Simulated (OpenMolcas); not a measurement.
## Single-point calculation of C6HF5 (charge +1) (part 2 of 3)

Continued. System: C6HF5 (pentafluorobenzene), charge +1, multiplicity 2. Method: CASPT2/ANO-S-VDZP (OpenMolcas 26.06). The geometry is that of the parent species in another charge or spin state. The geometry comes from this level: GFN2-xTB.

Geometry of the input (Å):
```
F  2.0599  -1.7833  0.0270
C  1.0578  -0.9043  0.0083
C  1.2249  0.3043  -0.6442
C  0.1807  1.2119  -0.6599
F  0.3355  2.3780  -1.2870
C  -1.0282  0.9257  -0.0308
F  -2.0308  1.8037  -0.0486
C  -1.1845  -0.2944  0.6233
F  -2.3358  -0.5795  1.2281
C  -0.1407  -1.2160  0.6457
F  -0.2953  -2.3821  1.2725
H  2.1565  0.5360  -1.1342
```

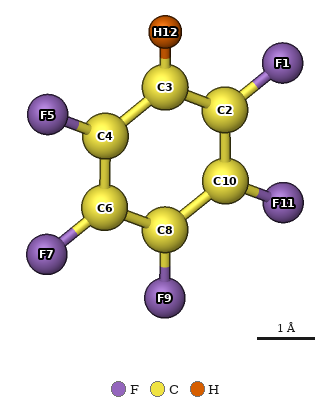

**Figure 1.** The input geometry (ball-and-stick view, seen at a tilt; atoms are numbered from 1 in the order of the input).

## What the program printed, continued
```
               SEWARD will generate:
                  Multipole Moment integrals up to order  2
                  Kinetic Energy integrals
                  Nuclear Attraction integrals (point charge)
                  One-Electron Hamiltonian integrals
                  Velocity integrals
                  Orbital angular momentum around ( -0.4451  -0.1106   0.2341 )
                  Velocity quadrupole around ( -0.4451  -0.1106   0.2341 )
                  RI decomposed two-electron repulsion integrals stored Cholesky style
                   - acCD auxiliary basis
                   - CD Threshold:   1.00E-04

                   Integrals are discarded if absolute value <: 1.00E-14
                   Integral cutoff threshold is set to       <: 1.00E-16

            Nuclear Potential Energy            622.73548225 au

      Basis set specifications :
      Symmetry species         a
      Basis functions          159

--- Stop Module: seward /rc=_RC_ALL_IS_WELL_ ---
--- Module seward spent 5 seconds ---

--- Start Module: rasscf ---

                                              &RASSCF

                       available to each process: 1.9 GB of memory, 1 thread

      Header of the ONEINT file:
      --------------------------

      OrdInt status: non-squared

      Cartesian coordinates in angstrom:
      -----------------------------------------------------
      No.  Label        X            Y            Z
      -----------------------------------------------------
       1   F1         2.05994000  -1.78332000   0.02695000
       2   C2         1.05776000  -0.90430000   0.00826000
       3   C3         1.22489000   0.30426000  -0.64421000
       4   C4         0.18075000   1.21185000  -0.65992000
       5   F5         0.33545000   2.37805000  -1.28695000
       6   C6        -1.02822000   0.92566000  -0.03083000
       7   F7        -2.03079000   1.80372000  -0.04862000
       8   C8        -1.18449000  -0.29435000   0.62329000
       9   F9        -2.33577000  -0.57947000   1.22807000
      10   C10       -0.14073000  -1.21603000   0.64574000
      11   F11       -0.29527000  -2.38205000   1.27247000
      12   H12        2.15648000   0.53598000  -1.13424000
      -----------------------------------------------------
      Nuclear repulsion energy =  622.73548225

++    Wave function specifications:
      -----------------------------

      Number of closed shell electrons          76
      Number of electrons in active shells       5
      Max number of holes in RAS1 space          0
      Max nr of electrons in RAS3 space          0
      Number of inactive orbitals               38
      Number of active orbitals                  6
      Number of secondary orbitals             115
      Spin quantum number                      0.5
      State symmetry                             1
--

++    Orbital specifications:
      -----------------------

      Symmetry species                           1
                                                 a
      Frozen orbitals                            0
      Inactive orbitals                         38
      Active orbitals                            6
      RAS1 orbitals                              0
      RAS2 orbitals                              6
      RAS3 orbitals                              0
      Secondary orbitals                       115
      Deleted orbitals                           0
      Number of basis functions                159
--

++    CI expansion specifications:
      ----------------------------

      Number of CSFs                           210
      Number of determinants                   300
      Number of root(s) required                 1
      Root chosen for geometry opt.              1
      CI root used                               1

      highest root included in the CI            1
      max. size of the explicit Hamiltonian    200
--

++    Optimization specifications:
      ----------------------------

      RASSCF algorithm: LK RI/DF
      Maximum number of macro iterations       200
      Maximum number of SX iterations          100
      Threshold for RASSCF energy            1.000E-08
      Threshold for max MO rotation          1.000E-01
      Threshold for max BLB element          1.000E-04
      Level shift parameter                  5.000E-01
      Make Quasi-Newton update
--

      The MO-coefficients are taken from the file:
      step2.RasOrb
      Title: RASSCF average (pseudo-natural) orbitals

      Total molecular charge    1.00

      ************************************************************************************************************************
      *                                            Wave function control section                                             *
      ************************************************************************************************************************

                                         RASSCF iterations: Energy and convergence statistics
                                         ----------------------------------------------------

          iter iter root      energy       change     param      element    value   shift minimum  type update hh:mm:ss
 Nr of preliminary CI iterations:   1
        1   1  101    1  -724.33335622    0.00E+00   9.35E-02   38  46 1  1.29E-01*  0.91   0.00    SX    NO    0:00:02
        2   3  101    1  -724.49207690   -1.59E-01*  6.37E-02   19  40 1 -5.08E-02*  0.72   0.00    SX    NO    0:00:01
        3   3   45    1  -724.52371254   -3.16E-02*  4.33E-02   28  40 1 -3.36E-02*  0.66   0.00    SX    NO    0:00:01
        4   3   44    1  -724.53662558   -1.29E-02* -3.36E-02   28  40 1 -2.65E-02*  0.64   0.00    SX    NO    0:00:01
        5   3   17    1  -724.54394063   -7.32E-03* -3.71E-02   28  40 1 -2.13E-02*  0.63   2.50    LS   YES    0:00:01
        6   3   29    1  -724.54986588   -5.93E-03* -3.85E-02   28  40 1 -1.53E-02*  0.62   2.43    LS   YES    0:00:01
        7   3   15    1  -724.55353259   -3.67E-03* -6.30E-02   34  40 1  1.01E-02*  0.60   1.70    QN   YES    0:00:01
        8   3   34    1  -724.55690392   -3.37E-03* -5.96E-02   38  46 1 -1.01E-02*  0.60   2.50    LS   YES    0:00:01
        9   3   53    1  -724.55904237   -2.14E-03* -9.13E-02   38  46 1 -1.30E-02*  0.59   2.50    QN   YES    0:00:01
       10   3   20    1  -724.56294564   -3.90E-03* -1.47E-01*  37  40 1  1.44E-02*  0.59   2.50    QN   YES    0:00:01
       11   3   57    1  -724.56973635   -6.79E-03* -1.39E-01*  38  40 1  2.47E-02*  0.57   2.50    QN   YES    0:00:01
       12   3   50    1  -724.57562194   -5.89E-03* -7.45E-02   38  40 1  3.43E-02*  0.55   1.83    QN   YES    0:00:01
       13   3  101    1  -724.57961783   -4.00E-03*  6.22E-02   38  40 1  4.05E-02*  0.53   2.20    QN   YES    0:00:01
       14   3   87    1  -724.58546575   -5.85E-03*  9.73E-02   38  40 1  4.70E-02*  0.51   2.50    QN   YES    0:00:01
       15   3  101    1  -724.59588012   -1.04E-02* -1.30E-01*  38  40 1  5.67E-02*  0.48   2.50    QN   YES    0:00:01
       16   3  101    1  -724.61035336   -1.45E-02*  1.50E-01*  38  40 1  6.53E-02*  0.44   2.50    QN   YES    0:00:01
       17   3   99    1  -724.62710658   -1.68E-02*  1.37E-01*  38  40 1  6.49E-02*  0.39   2.18    QN   YES    0:00:01
       18   3  101    1  -724.64296422   -1.59E-02*  1.02E-01*  38  40 1  5.38E-02*  0.36   1.94    QN   YES    0:00:01
       19   3   79    1  -724.66076042   -1.78E-02*  1.15E-01*  19  40 1 -4.46E-02*  0.34   2.47    QN   YES    0:00:01
       20   3   97    1  -724.68206565   -2.13E-02*  8.78E-02   19  40 1 -4.40E-02*  0.33   2.50    QN   YES    0:00:01
       21   3   62    1  -724.70852610   -2.65E-02*  6.41E-02   38  46 1  3.75E-02*  0.32   2.50    LS   YES    0:00:01
       22   3   54    1  -724.72190075   -1.34E-02*  5.21E-02   38  46 1  3.37E-02*  0.31   2.50    QN   YES    0:00:01
       23   3   68    1  -724.74116867   -1.93E-02*  3.82E-02   38  46 1  2.23E-02*  0.30   2.16    LS   YES    0:00:01
       24   3   54    1  -724.74830651   -7.14E-03*  4.41E-02   38  46 1  1.38E-02*  0.29   1.63    QN   YES    0:00:01
       25   3   38    1  -724.75195013   -3.64E-03* -6.53E-02   38  46 1  6.94E-03*  0.29   2.00    QN   YES    0:00:01
       26   3   35    1  -724.75428736   -2.34E-03*  9.56E-02   38  41 1 -5.45E-03*  0.28   1.84    QN   YES    0:00:01
       27   3   36    1  -724.75631741   -2.03E-03*  9.49E-02   19  40 1  4.79E-03*  0.27   1.31    QN   YES    0:00:01
       28   3   37    1  -724.75778987   -1.47E-03*  1.07E-01*  38  46 1 -6.71E-03*  0.27   1.91    QN   YES    0:00:01
       29   3   39    1  -724.75929838   -1.51E-03*  7.43E-02   38  46 1 -7.69E-03*  0.26   1.66    QN   YES    0:00:01
       30   3   40    1  -724.76066956   -1.37E-03*  4.45E-02   38  46 1 -6.01E-03*  0.25   1.93    QN   YES    0:00:01
       31   3   35    1  -724.76187981   -1.21E-03*  2.89E-02   38  41 1 -4.89E-03*  0.25   1.85    LS   YES    0:00:01
       32   3   35    1  -724.76221341   -3.34E-04*  2.51E-02   15  40 1 -4.76E-03*  0.25   1.37    QN   YES    0:00:01
       33   3   30    1  -724.76263841   -4.25E-04*  1.72E-02   15  40 1 -4.34E-03*  0.24   2.30    SX   YES    0:00:01
       34   3   33    1  -724.76322347   -5.85E-04*  4.83E-02   38  41 1 -2.15E-03*  0.24   2.15    QN   YES    0:00:01
       35   3   32    1  -724.76372242   -4.99E-04*  3.23E-02   38  41 1 -1.18E-03*  0.24   1.50    QN   YES    0:00:01
       36   3   32    1  -724.76388997   -1.68E-04*  2.87E-02   40  46 1  1.01E-03*  0.23   1.80    QN   YES    0:00:01
       37   3   27    1  -724.76400738   -1.17E-04*  2.97E-02   40  46 1  5.86E-04*  0.23   2.00    QN   YES    0:00:01
       38   3   27    1  -724.76411568   -1.08E-04*  4.25E-02   38  46 1 -7.00E-04*  0.23   2.12    QN   YES    0:00:01
       39   3   28    1  -724.76424067   -1.25E-04*  6.33E-02   38  46 1 -1.07E-03*  0.23   1.90    QN   YES    0:00:01
       40   3   32    1  -724.76437834   -1.38E-04* -4.91E-02   38  46 1 -1.48E-03*  0.23   1.30    QN   YES    0:00:01
       41   3   32    1  -724.76450590   -1.28E-04* -5.62E-02   38  46 1 -1.58E-03*  0.23   1.92    QN   YES    0:00:01
       42   3   31    1  -724.76472841   -2.23E-04*  3.42E-02   38  46 1 -1.38E-03*  0.23   1.78    QN   YES    0:00:01
       43   3   26    1  -724.76491322   -1.85E-04* -2.57E-02   37  41 1 -1.10E-03*  0.23   1.66    QN   YES    0:00:01
       44   3   26    1  -724.76501498   -1.02E-04* -2.08E-02   37  41 1 -1.02E-03*  0.23   1.64    QN   YES    0:00:01
       45   3   25    1  -724.76507224   -5.73E-05*  1.47E-02   37  41 1 -9.13E-04*  0.23   1.64    QN   YES    0:00:01
       46   3   25    1  -724.76510723   -3.50E-05* -1.29E-02   38  46 1 -9.62E-04*  0.22   1.55    QN   YES    0:00:01
       47   3   25    1  -724.76512885   -2.16E-05*  1.21E-02   38  46 1 -1.09E-03*  0.22   1.45    QN   YES    0:00:01
       48   3   25    1  -724.76514144   -1.26E-05* -7.21E-03   38  46 1 -1.13E-03*  0.22   1.43    QN   YES    0:00:01
       49   3   25    1  -724.76514739   -5.95E-06* -6.08E-03   38  40 1 -1.08E-03*  0.22   1.46    QN   YES    0:00:01
       50   3   25    1  -724.76514898   -1.59E-06* -1.61E-03   38  40 1 -1.13E-03*  0.22   1.08    QN   YES    0:00:01
       51   3   25    1  -724.76514816    8.15E-07*  6.50E-03   38  40 1 -1.15E-03*  0.22  -0.50    SX   YES    0:00:01
       52   3   24    1  -724.76519365   -4.55E-05* -3.60E-02   38  40 1 -6.78E-04*  0.22   2.25    QN   YES    0:00:01
       53   3   23    1  -724.76525851   -6.49E-05* -5.41E-02   36  40 1  3.38E-04*  0.22   1.83    QN   YES    0:00:01
       54   3   24    1  -724.76530724   -4.87E-05* -6.99E-02   40  75 1 -5.59E-04*  0.21   1.85    QN   YES    0:00:01
       55   3   25    1  -724.76535017   -4.29E-05* -5.15E-02   40  75 1 -1.05E-03*  0.20   1.24    QN   YES    0:00:01
       56   3   26    1  -724.76539599   -4.58E-05*  7.32E-02   37  40 1  1.20E-03*  0.20   2.15    QN   YES    0:00:01
       57   3   27    1  -724.76550676   -1.11E-04*  1.03E-01*  37  40 1  1.54E-03*  0.19   2.35    QN   YES    0:00:01
       58   4   31    1  -724.76571745   -2.11E-04*  1.78E-01*  37  58 1  2.27E-03*  0.17   2.50    QN   YES    0:00:01
       59   4   27    1  -724.76606843   -3.51E-04*  1.93E-01*  40  54 1  3.68E-03*  0.14   1.27    QN   YES    0:00:01
       60   3   25    1  -724.76629103   -2.23E-04* -2.04E-02   37  58 1  5.22E-03*  0.13   0.79    QN   YES    0:00:01
       61   3   32    1  -724.76680307   -5.12E-04*  1.32E-01*  40  75 1  5.48E-03*  0.13   2.21    QN   YES    0:00:01
       62   4   28    1  -724.76845667   -1.65E-03*  1.85E-01*  38  46 1 -6.13E-03*  0.12   1.31    QN   YES    0:00:01
       63   3   43    1  -724.77006795   -1.61E-03*  1.48E-01*  38  46 1 -6.30E-03*  0.11   1.36    QN   YES    0:00:01
       64   3   18    1  -724.77217912   -2.11E-03*  5.41E-02   40  96 1  6.48E-03*  0.11   1.28    QN   YES    0:00:01
       65   3   24    1  -724.77382675   -1.65E-03* -9.55E-02   37  58 1 -5.76E-03*  0.11   1.44    QN   YES    0:00:01
       66   3   42    1  -724.77575964   -1.93E-03*  7.17E-02   38  46 1  7.25E-03*  0.11   1.04    QN   YES    0:00:01
       67   3   25    1  -724.77722304   -1.46E-03* -1.06E-01*  38  46 1  5.79E-03*  0.11   1.10    QN   YES    0:00:01
       68   3   24    1  -724.77750415   -2.81E-04* -4.73E-02   37  41 1  1.23E-02*  0.12   0.57    QN   YES    0:00:01
       69   4   23    1  -724.77853697   -1.03E-03*  3.71E-02   41  46 1  6.07E-03*  0.11   0.72    QN   YES    0:00:01
       70   3   22    1  -724.77939749   -8.61E-04*  2.17E-02   36  41 1 -3.53E-03*  0.11   0.96    QN   YES    0:00:01
       71   3   22    1  -724.77970933   -3.12E-04* -3.73E-02   36  41 1 -3.14E-03*  0.11   1.05    QN   YES    0:00:01
       72   4   19    1  -724.78005262   -3.43E-04* -4.14E-02   36  44 1 -2.05E-03*  0.10   1.26    QN   YES    0:00:01
       73   4   22    1  -724.78030851   -2.56E-04* -4.86E-02   36  40 1 -2.97E-03*  0.09   2.50    LS   YES    0:00:01
       74   4   23    1  -724.78011253    1.96E-04* -2.32E-02   37  46 1  5.21E-03*  0.08   0.18    QN   YES    0:00:01
       75   4   23    1  -724.78060230   -4.90E-04*  3.29E-02   37  46 1  4.51E-03*  0.08   1.30    QN   YES    0:00:01
       76   4   19    1  -724.78145907   -8.57E-04*  5.61E-02   37  44 1  2.90E-03*  0.09   1.17    QN   YES    0:00:01
       77   4   19    1  -724.78230809   -8.49E-04* -4.52E-02   37  40 1  5.35E-03*  0.10   1.08    QN   YES    0:00:01
       78   4   19    1  -724.78286581   -5.58E-04*  1.43E-02   37  40 1  3.94E-03*  0.11   1.18    QN   YES    0:00:01
       79   3   19    1  -724.78338296   -5.17E-04*  4.13E-02   38  60 1  2.57E-03*  0.12   1.27    QN   YES    0:00:01
       80   4   18    1  -724.78362641   -2.43E-04* -2.77E-02   37  40 1 -3.43E-03*  0.12   0.76    QN   YES    0:00:01
       81   3   18    1  -724.78376498   -1.39E-04*  1.83E-02   41  45 1 -2.90E-03*  0.12   0.70    QN   YES    0:00:01
       82   3   18    1  -724.78386848   -1.03E-04* -1.17E-02   37  46 1  2.13E-03*  0.12   0.87    QN   YES    0:00:01
       83   3   18    1  -724.78393395   -6.55E-05*  6.49E-03   41  46 1 -1.80E-03*  0.12   0.76    QN   YES    0:00:01
       84   3   17    1  -724.78396561   -3.17E-05*  2.88E-03   38  45 1 -7.10E-04*  0.12   0.83    QN   YES    0:00:01
       85   3   17    1  -724.78397748   -1.19E-05* -1.89E-03   28  40 1 -8.06E-04*  0.12   0.76    QN   YES    0:00:01
       86   3   16    1  -724.78398578   -8.30E-06*  2.16E-03   37  58 1  5.40E-04*  0.12   1.20    QN   YES    0:00:01
       87   3   16    1  -724.78398986   -4.08E-06* -1.04E-03   37  45 1 -4.10E-04*  0.12   0.86    QN   YES    0:00:01
       88   3   16    1  -724.78399188   -2.02E-06*  1.22E-03   41  46 1 -3.74E-04*  0.12   2.50    SX   YES    0:00:01
       89   3   14    1  -724.78399691   -5.03E-06*  1.07E-03   41  46 1 -1.47E-04*  0.12   1.36    QN   YES    0:00:01
       90   3   13    1  -724.78399770   -7.88E-07*  4.50E-04   38  46 1 -5.25E-05   0.12   0.98    QN   YES    0:00:01
       91   3   13    1  -724.78399781   -1.08E-07* -2.69E-04   36  40 1 -4.62E-05   0.12   0.76    QN   YES    0:00:01
       92   3   12    1  -724.78399787   -5.96E-08* -1.36E-04   38  60 1 -2.68E-05   0.12   1.01    QN   YES    0:00:01
       93   1   11    1  -724.78399788   -1.71E-08*  1.14E-04   38  46 1 -1.95E-05   0.12   0.85    QN   YES    0:00:01
       94   1    9    1  -724.78399789   -8.62E-09  -8.75E-05   38  46 1 -8.77E-06   0.12   0.95    QN   YES    0:00:01
```

Timing: the OpenMolcas run behind this (12 atoms in its input) needed 2.5 min of wall time on one thread of Arm Neoverse V2. Command: `pymolcas step4.input > step4.log`. The host was shared, so the time is rough.
